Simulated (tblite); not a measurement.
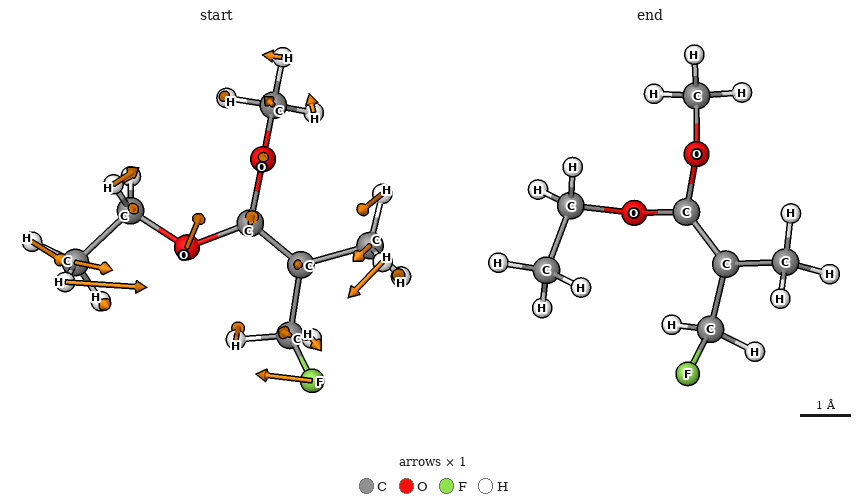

The structure of C₇H₁₃FO₂ before (left) and after (right) a relaxation, at one scale. The orange arrows give the displacements, at their true length.

The picture is a ball-and-stick view, seen face on.

Theory: GFN2-xTB geometry optimisation, gas phase (tblite 0.8.0). 

### What changed between the two?

After 215 geometry steps the energy has fallen by 22.8 kcal/mol. The largest moves after the best rigid fit, 1.71 Å, are those of H atoms. By element the largest moves are H 1.71 Å, O 1.35 Å, F 1.22 Å, C 0.97 Å. Near-neighbour distances that change, for instance: C–O 1.380 → 1.430 Å, C–H 1.125 → 1.092 Å, C–O 1.400 → 1.369 Å, C–C 1.549 → 1.523 Å. Among the angles between lasting bonds that change: O–C–H 117.5° → 105.0°, C–O–C 127.1° → 114.7°, F–C–H 115.9° → 105.8°. Groups turn about C–O by about 105°, C–O by about 80°, C–O by about 40°. Cost: 3.1 s on 1 thread of Arm Neoverse N1, on a shared host.
